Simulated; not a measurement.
**Single-point calculation, with input and output: ThPb$_{3}$**

- system: ThPb$_{3}$ (Pm-3m, 4 atoms in the cell)
- method: DFT PBE, spin-orbit coupling, plane waves, PAW

It belongs to a series of runs on one base structure; here: spin-orbit coupling: topological invariants. Figures and captions count atoms from 1; the log counts them from 0 in places.

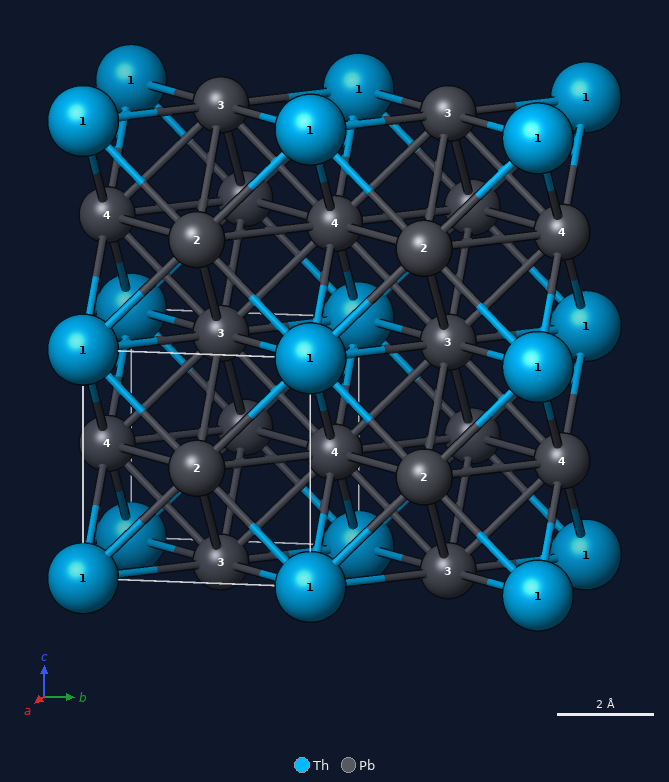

Figure 1. The input geometry (ball-and-stick view of the cell of the calculation, repeated 1 × 2 × 2, seen slightly off an axis; atoms are numbered from 1 in the order of the input). Near neighbours in the crystal (not all of them lie inside the picture): Th has 12 Pb at 3.43 Å; Pb has 8 Pb at 3.43 Å and 4 Th at 3.43 Å.

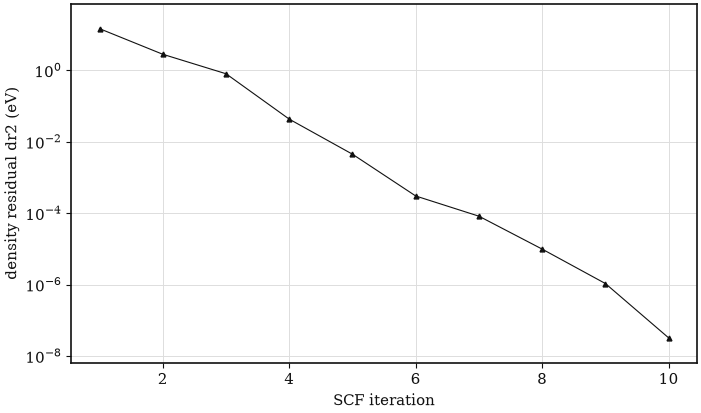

Figure 2. Convergence of the self-consistent field: density residual dr2 against the SCF iteration. The residual falls at every step.

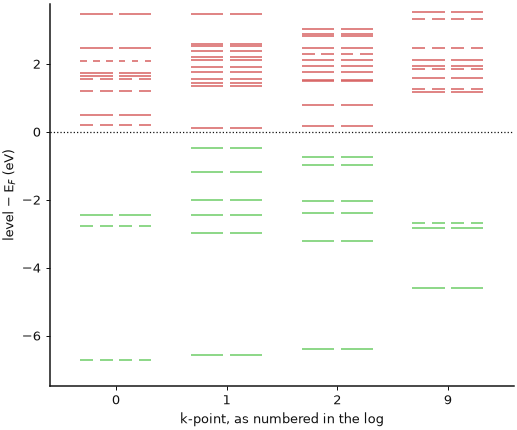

Figure 3. Kohn–Sham levels near the Fermi level (dotted) at the few k-points that the log prints; levels within 0.02 eV of each other stand side by side. The system is metallic on the full mesh.

The input and output of the run follow.

### Input
```yaml
crystal:
  lattice:
    - [4.8549982128, 0.0, 0.0]
    - [0.0, 4.8549982128, 0.0]
    - [0.0, 0.0, 4.8549982128]
  atoms:
    - { symbol: Th, position: [0.0, 0.0, 0.0] }
    - { symbol: Pb, position: [0.0, 0.5, 0.5] }
    - { symbol: Pb, position: [0.5, 0.5, 0.0] }
    - { symbol: Pb, position: [0.5, 0.0, 0.5] }
basis:
  ecutwfc: 420
  ecutrho_ratio: 4
kpoints:
  mp_grid: { grid: [4, 4, 4] }
hamiltonian:
  xc: pbe
scf:
  occupations: { method: gaussian, width: 0.05 }
output:
  forces: true
  stress: true
  eigenvalues: true
  populations: true
  hubbard: { sites: [{ species: Th, l: f }] }
  topological_invariants: true
magnetization:
  noncollinear: true
  spin_orbit: true
```

Command:
```bash
dft run input.yaml --threads 8 --pin off --max-ram 15360MiB --backend cpu --events-out ev --progress --plain --runs-dir out
```

### What the program printed
```
Th: projections on atomic orbitals take those of the free atom [Xe 4f14 5d10] 5f0 6s2 6p6 6d2 7s2, of charge +0.00 (hamiltonian.pseudopotentials.projection_atoms); the dataset's partial waves leave at most 4.1e-5 of an orbital's norm unspanned inside its sphere
band count auto-derived: 82 (N_el = 54.0; filled up to band 54; 66 without output.topological_invariants, output.pair_interaction, output.eigenstates.de_dk, output.active_space.bands or, under a hybrid functional, output.transmission)
Engine: dft, x86_64-unknown-linux-gnu
Pseudopotentials: kind: paw_fr
Pseudopotential: Th, paw_fr, valence charge 12, recommended cutoff 420 eV (normal), Th.paw#standard-fr
Pseudopotential: Pb, paw_fr, valence charge 14, recommended cutoff 420 eV (normal), Pb.paw#standard-fr
Functional definition: PBE
  parameter kappa = 0.804
  parameter beta = 0.06672455060314922
  exchange = pbe_x(kappa = kappa, mu = beta*pi^2/3)
  correlation = pbe_c(beta = beta)
non-collinear run that drives no moment, with spin-orbit: no starting moment large enough to seed its density (crystal.atoms[].spin), no starting occupations that ask for one, no magnetisation constraint and no magnetic field, so the semilocal B_xc is pinned to zero
Crystal: 4 atoms, lattice volume = 114.437 Å³
Basis set: ecut = 420 eV, 2205 PW (Γ), exchange–correlation on 72×72×72 points (8 copies of the dense FFT grid, shifted against one another)
Bands: 82, of which v1, the nominal top of the filled ones, is band 54 counted from 1 (53 counted from 0)
Symmetry: 48 space group operations + 48 with time reversal
Magnetic group: BNS 221.93 (UNI 1595), of the structure as read, at distance tolerance 4.9e-5 Å
k-points: 10 of 64
Projection manifold: j_resolved (fully-relativistic pseudo-atomic orbitals)
Non-local potential: Th, projectors of the file, l = 0: 3, l = 1: 4, l = 2: 4, l = 3: 6
Non-local potential: Pb, projectors of the file, l = 0: 2, l = 1: 4, l = 2: 4, l = 3: 4
PAW form: soft (Blöchl's): semilocal exchange-correlation on the pseudo side does not see the compensation charge
PAW one-centre angular grid: Th, 590 points (default); XC on 64 Gauss nodes
PAW one-centre angular grid: Pb, 590 points (default); XC on 96 Gauss nodes
Initial density: superposition of atomic densities (chi_scale 0.1, normalization cell, long waves kept (reshape's long-wave potential 0.00 eV rms))
Initial wavefunctions: pseudopotential atomic-orbital guess
Functional: x = pbe(κ = 0.804, μ = 0.2195149727645171), c = pbe(β = 0.06672455060314922)
SCF iter   1: F=—  HF=-49145.471642 eV  |F-HF|=—  |Δ(HF+E_count)|=         —  Δρ=6.02e-2  dr2=1.47e1  dr2_m=0.00e0 (ungated)  ethr=3.10e-3  |M|=0.00e0 ∫|m|=0.00e0 μB  |m|>n=0.0e0 m-floor=0.0e0 τ_xc=0.0e0  β_m=0.30  ⟨swp⟩=6.3  Hψ=2215  notcnv=0  defer=26
preconditioner: auto → Kerker (q_TF=auto, 2.407 Å⁻¹)  [metal: Δε(μ)=0.048 eV  Ē_g=13.892 eV  σ=0.050 eV  W_gap=0.45  n_scr=26 (ndim 8)  ℏωp=25.0 eV  f_vac=0.000  D(μ)=6.50/eV (n_scr^D=80)]
spin=Noncollinear: Kerker preconditioning applied to the charge; magnetization (m_x, m_y, m_z) channels mix plain (no charge-response kernel on spin).
SCF iter   2: F=—  HF=-49143.871389 eV  |F-HF|=—  |Δ(HF+E_count)|=    1.60e0  Δρ=2.64e-2  dr2=2.82e0  dr2_m=0.00e0 (ungated)  ethr=3.10e-3  |M|=0.00e0 ∫|m|=0.00e0 μB  |m|>n=0.0e0 m-floor=0.0e0 τ_xc=0.0e0  β_m=0.38  ⟨swp⟩=3.2  Hψ=745  notcnv=0  defer=206
SCF iter   3: F=—  HF=-49143.412198 eV  |F-HF|=—  |Δ(HF+E_count)|=   4.59e-1  Δρ=1.50e-2  dr2=8.03e-1  dr2_m=0.00e0 (ungated)  ethr=3.10e-3  |M|=0.00e0 ∫|m|=0.00e0 μB  |m|>n=0.0e0 m-floor=0.0e0 τ_xc=0.0e0  β_m=0.57  ⟨swp⟩=2.8  Hψ=457  notcnv=0  defer=206
SCF iter   4: F=—  HF=-49143.226165 eV  |F-HF|=—  |Δ(HF+E_count)|=   1.86e-1  Δρ=4.97e-3  dr2=4.30e-2  dr2_m=0.00e0 (ungated)  ethr=1.49e-3  |M|=0.00e0 ∫|m|=0.00e0 μB  |m|>n=0.0e0 m-floor=0.0e0 τ_xc=0.0e0  β_m=0.78  ⟨swp⟩=3.6  Hψ=743  notcnv=0  defer=214
SCF iter   5: F=—  HF=-49143.212387 eV  |F-HF|=—  |Δ(HF+E_count)|=   1.38e-2  Δρ=1.19e-3  dr2=4.48e-3  dr2_m=0.00e0 (ungated)  ethr=7.96e-5  |M|=0.00e0 ∫|m|=0.00e0 μB  |m|>n=0.0e0 m-floor=0.0e0 τ_xc=0.0e0  β_m=0.89  ⟨swp⟩=2.8  Hψ=630  notcnv=0  defer=214
SCF iter   6: F=—  HF=-49143.211628 eV  |F-HF|=—  |Δ(HF+E_count)|=   7.58e-4  Δρ=4.72e-4  dr2=3.03e-4  dr2_m=0.00e0 (ungated)  ethr=8.30e-6  |M|=0.00e0 ∫|m|=0.00e0 μB  |m|>n=0.0e0 m-floor=0.0e0 τ_xc=0.0e0  β_m=0.94  ⟨swp⟩=2.0  Hψ=380  notcnv=0  defer=214
SCF iter   7: F=—  HF=-49143.211633 eV  |F-HF|=—  |Δ(HF+E_count)|=   4.12e-6  Δρ=1.79e-4  dr2=8.23e-5  dr2_m=0.00e0 (ungated)  ethr=5.61e-7  |M|=0.00e0 ∫|m|=0.00e0 μB  |m|>n=0.0e0 m-floor=0.0e0 τ_xc=0.0e0  β_m=0.97  ⟨swp⟩=2.1  Hψ=402  notcnv=0  defer=214
SCF iter   8: F=—  HF=-49143.211683 eV  |F-HF|=—  |Δ(HF+E_count)|=   5.09e-5  Δρ=6.85e-5  dr2=9.85e-6  dr2_m=0.00e0 (ungated)  ethr=1.52e-7  |M|=0.00e0 ∫|m|=0.00e0 μB  |m|>n=0.0e0 m-floor=0.0e0 τ_xc=0.0e0  β_m=0.99  ⟨swp⟩=1.9  Hψ=415  notcnv=0  defer=214
SCF iter   9: F=—  HF=-49143.211682 eV  |F-HF|=—  |Δ(HF+E_count)|=   1.65e-6  Δρ=2.11e-5  dr2=1.07e-6  dr2_m=0.00e0 (ungated)  ethr=1.82e-8  |M|=0.00e0 ∫|m|=0.00e0 μB  |m|>n=0.0e0 m-floor=0.0e0 τ_xc=0.0e0  β_m=0.99  ⟨swp⟩=2.0  Hψ=556  notcnv=0  defer=214
SCF iter  10: F=-49143.211682 eV  HF=-49143.211682 eV  |F-HF|=2.33e-8  |Δ(HF+E_count)|=   2.12e-7  Δρ=4.16e-6  dr2=3.22e-8  dr2_m=0.00e0 (ungated)  ethr=1.85e-10  |M|=0.00e0 ∫|m|=0.00e0 μB  |m|>n=0.0e0 m-floor=0.0e0 τ_xc=0.0e0  ⟨swp⟩=11.6  Hψ=2926  notcnv=0
Converged-ψ floor refinement (derivative, response, wavefunction or occupation consumer): ⟨swp⟩=9.7  Hψ=3903  notcnv=0
SCF 1 converged in 10 iterations: F = -49143.211682 eV  dr2 = 3.22e-8
  greatest PAW one-centre occupation: 0.977 electrons in one spin orbital (limit 2), on the Th atom at site 0 (counted from 0), in its partial waves of l = 0
NSCF: frozen V_eff on 4 k-points
SCF converged after 10 iterations
Magnetization: |M| = 0.0000 μB,  M = (+0.0000, +0.0000, +0.0000) μB
Absolute magnetization: 0.0000 μB (∫|m|)
  site 0: m = (+0.0000, +0.0000, +0.0000) μB, |m| = 0.0000 μB  (R = 1.42 Å)
  site 1: m = (+0.0000, +0.0000, +0.0000) μB, |m| = 0.0000 μB  (R = 1.42 Å)
  site 2: m = (+0.0000, +0.0000, +0.0000) μB, |m| = 0.0000 μB  (R = 1.42 Å)
  site 3: m = (+0.0000, +0.0000, +0.0000) μB, |m| = 0.0000 μB  (R = 1.42 Å)
Free energy (F): -49143.211682 eV
Harris-Foulkes:  -49143.211682 eV  (|F-HF|=2.33e-8)
Internal energy: -49143.203322 eV  (E = F + TS)
E sigma→0 (E₀):  -49143.207502 eV
Entropy (-TS):   -0.008360 eV (-2.090 meV/atom)
Fermi energy:    13.386026 eV
--- Per-component energies (eV) ---
  E_band       = -36.385496
  E_kinetic    = 1103.962290
  E_local      = -3245.264083  (includes V_loc(G=0)·N_el)
  E_nonlocal   = 1208.983272
  E_hartree    = 1269.377446
  E_xc         = -1052.236441
  E_vxc        = -576.151089  (∫ρ·V_xc dr)
  E_paw        = -43461.364276  (= ΣΔE_a)
  E_vpaw       = -1066.666507  (= ΣTr[D̂ρ^β])
  E_aug_tail   = 0.000143  (compensation charges beyond the density's cutoff)
  E_ewald      = -4966.661673
  E_smearing   = -0.008360  (= −TS)
  E_closure    = 0.000000  (closes the sum)
  Σ components = -49143.211682   (vs F -49143.211682, Δ=0.00e0)
--- Forces (eV/Å), atoms counted from 1 ---
  atom   1  Th     0.00000000     0.00000000    -0.00000000
  atom   2  Pb     0.00000000    -0.00000000     0.00000000
  atom   3  Pb     0.00000000    -0.00000000     0.00000000
  atom   4  Pb     0.00000000    -0.00000000     0.00000000
  max |Σ_I F_I| component: 2.90e-28 eV/Å
--- Stress (GPa, compression-positive) ---
        2.611209       0.000000       0.000000
        0.000000       2.611209       0.000000
        0.000000      -0.000000       2.611209
  P = ⅓ Tr σ = 2.6112 GPa (26.112 kbar)
--- Band table (eV; the first three rows and the last of 10) ---
  k-point 0: bands = ["-26.5614", "-26.5614", "-10.3376", "-10.3376", "-4.7622", "-4.7622", "-4.7622", "-4.7622", "-4.7081", "-4.7081", "-4.6899", "-4.6899", "-4.6740", "-4.6740", "-4.6740", "-4.6740", "-2.8062", "-2.8062", "-2.8062", "-2.8062", "-2.2768", "-2.2768", "-2.2768", "-2.2768", "-2.2667", "-2.2667", "-2.1893", "-2.1893", "-2.1584", "-2.1584", "-2.1584", "-2.1584", "-2.0009", "-2.0009", "-1.9542", "-1.9542", "-1.9542", "-1.9542", "2.0899", "2.0899", "6.6765", "6.6765", "6.6765", "6.6765", "10.6149", "10.6149", "10.6149", "10.6149", "10.9427", "10.9427", "13.5835", "13.5835", "13.5835", "13.5835", "13.8904", "13.8904", "14.5889", "14.5889", "14.5889", "14.5889", "14.9451", "14.9451", "14.9451", "14.9451", "15.0216", "15.0216", "15.1288", "15.1288", "15.4599", "15.4599", "15.4744", "15.4744", "15.4744", "15.4744", "15.8440", "15.8440", "16.8673", "16.8673", "17.2076", "17.2076", "17.2076", "17.2076"]
  k-point 1: bands = ["-26.5606", "-26.5606", "-10.3463", "-10.3463", "-4.7588", "-4.7588", "-4.7478", "-4.7478", "-4.7179", "-4.7179", "-4.7049", "-4.7049", "-4.6823", "-4.6823", "-4.6798", "-4.6798", "-2.8981", "-2.8981", "-2.8432", "-2.8432", "-2.2549", "-2.2549", "-2.2474", "-2.2474", "-2.2311", "-2.2311", "-2.1782", "-2.1782", "-2.1491", "-2.1491", "-2.1352", "-2.1352", "-2.0057", "-2.0057", "-1.9560", "-1.9560", "-1.9447", "-1.9447", "2.6046", "2.6046", "5.6883", "5.6883", "6.8265", "6.8265", "10.4197", "10.4197", "10.9370", "10.9370", "11.3855", "11.3855", "12.2099", "12.2099", "12.9067", "12.9067", "13.4877", "13.4877", "14.7368", "14.7368", "14.8145", "14.8145", "14.9487", "14.9487", "15.1630", "15.1630", "15.2885", "15.2885", "15.5045", "15.5045", "15.5863", "15.5863", "15.7631", "15.7631", "15.9140", "15.9140", "15.9860", "15.9860", "16.8590", "16.8590", "17.5718", "17.5718", "17.6090", "17.6090"]
  k-point 2: bands = ["-26.5598", "-26.5598", "-10.3550", "-10.3550", "-4.7560", "-4.7560", "-4.7344", "-4.7344", "-4.7305", "-4.7305", "-4.7200", "-4.7200", "-4.6905", "-4.6905", "-4.6822", "-4.6822", "-2.9738", "-2.9738", "-2.8686", "-2.8686", "-2.2389", "-2.2389", "-2.2369", "-2.2369", "-2.1668", "-2.1668", "-2.1548", "-2.1548", "-2.1416", "-2.1416", "-2.1244", "-2.1244", "-2.0943", "-2.0943", "-1.9405", "-1.9405", "-1.8922", "-1.8922", "3.7263", "3.7263", "4.2043", "4.2043", "7.0069", "7.0069", "10.1749", "10.1749", "11.0086", "11.0086", "11.3547", "11.3547", "12.4184", "12.4184", "12.6535", "12.6535", "13.5736", "13.5736", "14.1654", "14.1654", "14.8776", "14.8776", "14.9050", "14.9050", "15.1390", "15.1390", "15.3391", "15.3391", "15.5104", "15.5104", "15.6672", "15.6672", "15.6825", "15.6825", "15.8544", "15.8544", "16.2150", "16.2150", "16.2678", "16.2678", "16.4142", "16.4142", "19.8684", "19.8684"]
  k-point 9: bands = ["-26.5575", "-26.5575", "-10.3612", "-10.3612", "-4.7510", "-4.7510", "-4.7510", "-4.7510", "-4.6958", "-4.6958", "-4.6958", "-4.6958", "-4.6930", "-4.6930", "-4.6385", "-4.6385", "-2.9232", "-2.9232", "-2.9232", "-2.9232", "-2.3014", "-2.3014", "-2.2512", "-2.2512", "-2.1718", "-2.1718", "-2.1718", "-2.1718", "-2.1475", "-2.1475", "-2.1475", "-2.1475", "-2.1171", "-2.1171", "-1.9800", "-1.9800", "-1.9800", "-1.9800", "5.0667", "5.0667", "5.0902", "5.0902", "5.0902", "5.0902", "8.7937", "8.7937", "10.5438", "10.5438", "10.7082", "10.7082", "10.7082", "10.7082", "14.5499", "14.5499", "14.6456", "14.6456", "14.6456", "14.6456", "14.9786", "14.9786", "15.2304", "15.2304", "15.2304", "15.2304", "15.3324", "15.3324", "15.4949", "15.4949", "15.8618", "15.8618", "15.8618", "15.8618", "16.7088", "16.7088", "16.7088", "16.7088", "16.9228", "16.9228", "18.9839", "18.9839", "18.9839", "18.9839"]
--- Löwdin populations: 4 sites ---
  site symbol       q [e]
     0     Th     11.8154
     1     Pb     14.0105
     2     Pb     14.0105
     3     Pb     14.0105
  spilling = 0.002834 (of n_electrons = 54.000000)
--- Occupation matrices: 1 shell (Löwdin-built; ε = 2.00e-2, provisional) ---
  Th0 f_5F: site group Oh (m-3m)
  Th0 f_5F spinor Tr n = 0.6093  λ = 0.023 0.023 0.025 0.025 0.029 0.029 0.029 0.029 0.063 0.063 0.068 0.068 0.068 0.068  [8× xyz 0.25 (T1u 0.74) G3/2u(0.50) | 6× z(x2-y2) 0.33 (T2u 0.99) G3/2u(0.67)]
  Tr n, λ and their labels are of the run-group-symmetrised matrices; stabiliser: 96 of 96 elements of G0×{1,Θ} (closed), max defect 3.8e-16 at τ = 4.2e-3
--- Topological invariants of the lowest 54 bands, as many as the electrons (of this functional, at the state reached) ---
  no Z2 indices: the filled and the empty bands are not found separated everywhere
  by the parities at the time-reversal-invariant momenta: Z2 = 0;(000), z4 = 0, if the filled and the empty bands are apart between them
  bands 54 and 55 are not found separated in these cells of the mesh, within one of each symmetry-equivalent set of those that the search began with, neighbours on one line: 1
    smallest gap kept 6.50e-4 eV, known to 1.0e-3 eV, at k = (0.2734, 0.2734, 0.2734) in reciprocal vectors, cells: 1
  where that gap is no wider than the gaps at the run's k-points are known to, converge the SCF further (scf.convergence.dr2_threshold)
  smallest direct gap kept (no minimum is searched for): 6.50e-4 eV, known to 1.0e-3 eV, at k = (0.2734, 0.2734, 0.2734) in reciprocal vectors
  plane       ν
  k1 = 0      0
  k1 = 1/2    0
  k2 = 0      0
  k2 = 1/2    0
  k3 = 0      0
  k3 = 1/2    0
```

### File populations.tsv
```
# site	symbol	l	j	q
# orbitals = lowdin
# n_electrons = 54.000000
# spilling = 0.002834
# projection_atom_Th: [Xe 4f14 5d10] 5f0 6s2 6p6 6d2 7s2
0	Th	0_6S	0.5	1.923375
0	Th	0_7S	0.5	0.473980
0	Th	1_6P	0.5	1.988314
0	Th	1_6P	1.5	3.953934
0	Th	2_6D	1.5	1.303827
0	Th	2_6D	2.5	1.562638
0	Th	3_5F	2.5	0.277357
0	Th	3_5F	3.5	0.331930
1	Pb	0_6S	0.5	1.633601
1	Pb	1_6P	0.5	1.012287
1	Pb	1_6P	1.5	1.387366
1	Pb	2_5D	1.5	3.992055
1	Pb	2_5D	2.5	5.985228
2	Pb	0_6S	0.5	1.633601
2	Pb	1_6P	0.5	1.012287
2	Pb	1_6P	1.5	1.387366
2	Pb	2_5D	1.5	3.992055
2	Pb	2_5D	2.5	5.985228
3	Pb	0_6S	0.5	1.633601
3	Pb	1_6P	0.5	1.012287
3	Pb	1_6P	1.5	1.387366
3	Pb	2_5D	1.5	3.992055
3	Pb	2_5D	2.5	5.985228
```

### Summary

| quantity | value |
| --- | --- |
| outcome | converged |
| space group (tolerance 0.01 Å) | Pm-3m (221) |
| electrons treated | 54 |
| free energy | −49143.2117 eV |
| Fermi energy | 13.386 eV |
| gap on the k-point mesh | none (metallic) |
| net moment of the cell | 0.00 μB |
| integrated absolute moment | 0.00 μB |
| pressure | 2.61 GPa |
| largest force (length of the vector) | under 0.001 eV/Å |
| hardware | 8 threads of Intel Xeon (Sapphire Rapids), 32 GiB of memory available, shared host |
| wall time | 28 s (CPU time 3 min) |
| peak memory | 1.6 GiB |
